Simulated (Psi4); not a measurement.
# [NO3]− (nitrate) at wB97X-D/6-311+G(d,p) (density fitting, sweep point 8)

We compute energy and forces of [NO3]− (nitrate). 

Program for the calculation: Psi4 1.11.

### Step 1. The system as given

The species is [NO3]− (4 atoms), typed as a singlet with charge -1. SMILES: `O=[N+]([O-])[O-]`. Geometry: relaxed at GFN2-xTB.

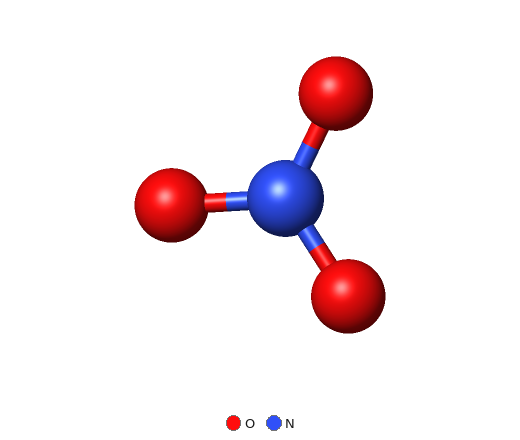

The structure, seen from a chosen angle (oxygen red, nitrogen blue).

### Step 2. Energy and forces at wB97X-D/6-311+G(d,p) (density fitting, sweep point 8)

job.py reads:

```python
import psi4

psi4.set_memory(1600000000)
psi4.set_num_threads(1)
psi4.core.set_output_file('run.log', False)

geom = psi4.geometry("""
-1 1
O      0.295750     0.520330     1.080370
N     -0.005970    -0.003400     0.003140
O      0.467940    -1.101740    -0.303400
O     -0.757710     0.584820    -0.780120
units angstrom
symmetry c1
""")

psi4.set_options({
    'basis': '6-311+G**',
    'scf_type': 'df',
    'level_shift': 0.5,
})

energy_value = psi4.gradient("WB97X-D")
print('gradient / Eh bohr^-1')
print(energy_value.np.round(6))
```

The run is started by

```console
$ python job.py
```

run.log:

```text
gradient() will perform analytic gradient computation.

   => Loading Basis Set <=

    Name: 6-311+G**
    Role: ORBITAL
    Keyword: BASIS

   => WB97X-D: Empirical Dispersion <=

    Chai and Head-Gordon Dispersion Correction

        s6 =       1.000000

         ---------------------------------------------------------
                                   SCF
                              RKS Reference
                        1 Threads,   1525 MiB Core
         ---------------------------------------------------------

  ==> Geometry <==

    Molecular point group: c1
    Full point group: C1

    Geometry (in Angstrom), charge = -1, multiplicity = 1:

[... 141 lines left out ...]
                           Total Energy        Delta E     RMS |[F,P]|
[... 4 lines left out ...]
   @DF-RKS iter   3:  -280.35585346261917   -8.89433e-02   9.79389e-04 DIIS/ADIIS
[... 3 lines left out ...]
   @DF-RKS iter   7:  -280.35846258144738   -1.16449e-07   1.58723e-06 DIIS
[... 3 lines left out ...]
  Energy and wave function converged.
[... 37 lines left out ...]
    One-Electron Energy =                -629.5720224118347232
[... 3 lines left out ...]
    VV10 Nonlocal Energy =                  0.0000000000000000
[... 17 lines left out ...]
 Dipole Z            :          0.0018633           -0.0000231            0.0018402
[... 81 lines left out ...]
    0.7780            HF,LR [omega = 0.2000]
    0.2220               HF

   => LibXC Density Thresholds  <==

    XC_HYB_GGA_XC_WB97X_D:  1.00E-14

   => Molecular Quadrature <=

    Radial Scheme          =       TREUTLER
    Pruning Scheme         =           NONE
    Nuclear Scheme         =       TREUTLER

    Blocking Scheme        =         OCTREE
    BS radius alpha        =              1
    Pruning alpha          =              1
    Radial Points          =             75
    Spherical Points       =            302
    Total Points           =          88339
    Total Blocks           =            722
    Max Points             =            255
    Max Functions          =             88
    Weights Tolerance      =       1.00E-15

  -Total Gradient:
     Atom            X                  Y                   Z
    ------   -----------------  -----------------  -----------------
       1       -0.003880429296    -0.008652848358    -0.020595055748
       2       -0.004624458751    -0.002593425248     0.002103006211
       3       -0.007149533427     0.021293057844     0.004767440147
       4        0.015679387644    -0.010077449274     0.013734616741

	total time  =          2 seconds =       0.03 minutes
```

Standard output:

```text
gradient / Eh bohr^-1
[[-0.00388  -0.008653 -0.020595]
 [-0.004624 -0.002593  0.002103]
 [-0.00715   0.021293  0.004767]
 [ 0.015679 -0.010077  0.013735]]
```

It took 9.3 s on 1 thread of Intel Xeon Platinum 8259CL at 2.50GHz (Skylake/Cascade Lake), shared host; peak memory 0.47 GiB.

### Step 3. Outcome

At wB97X-D/6-311+G** (density fitting, sweep point 8):

| quantity | value |
| --- | --- |
| total energy | -280.35846 Eh |
| HOMO energy | -3.28 eV |
| LUMO energy | 6.90 eV |
| HOMO–LUMO gap | 10.18 eV |
| dispersion energy | -0.25 kJ/mol |
| largest force on an atom | 1.191 eV/Å |

**Reading.** The largest force is 1.19 eV/Å: the shape isn't a stationary point for this species at this level.
